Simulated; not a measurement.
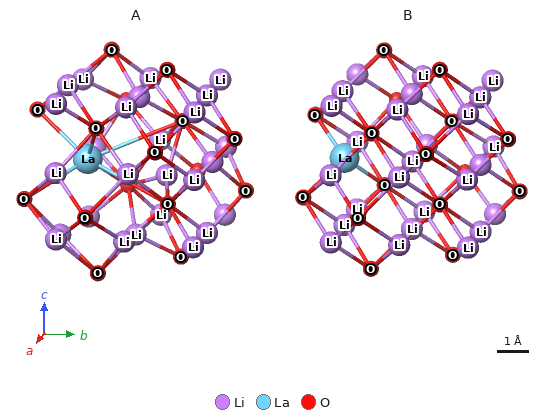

Two geometries of a defect cell of composition Li₆₃LaO₃₂ (cell charge −1), drawn at one scale. One is the start of a relaxation, the other its converged end. The picture is a ball-and-stick view of the atoms within 4.2 Å of the atom that moves most (axes of the cell of the calculation (origin shifted)), seen slightly off an axis.

The calculation used an electronic-structure code, DFT, PBEsol, PAW, plane waves. Set-up: plane-wave cutoff 420 eV; k-point mesh 1 × 1 × 1; mesh shifted by (0.25, 0.25, 0.25); collinear spin; atoms relaxed in a fixed cell; force threshold 0.03 eV/Å; at most 80 steps.

> Which one is relaxed?

Structure A is the relaxed one. The largest move is that of a Li atom, 1.17 Å along [−1 1 −1]. By element the largest moves are Li 1.17 Å, O 0.66 Å, La 0.51 Å. The cell stays as it was. Near-neighbour distances that change, for instance: Li–O 2.036 → 3.525 Å, Li–O 1.954 → 3.031 Å, Li–O 1.977 → 2.849 Å, Li–Li 3.225 → 2.377 Å. Bonds break, among them: Li–O (1.95 → 3.03 Å), Li–O (1.98 → 2.85 Å), Li–O (2.04 → 3.53 Å). Among the angles between lasting bonds that change: O–La–O 110.8° → 135.2°, O–Li–O 109.2° → 133.1°, O–La–O 107.6° → 84.4°. The energy falls by 5.581 eV per cell of the calculation in 24 geometry steps. Largest force component: 4.1 eV/Å at the start, 0.028 eV/Å at the end. The program noted that the starting moments weren't kept. The run took 24 s on 1 × NVIDIA GB200 with 8 threads of Arm Neoverse-V2, peak memory 1.9 GiB.

Limits of the set-up: the cell is charged, on a uniform background, and energies carry no finite-size correction.
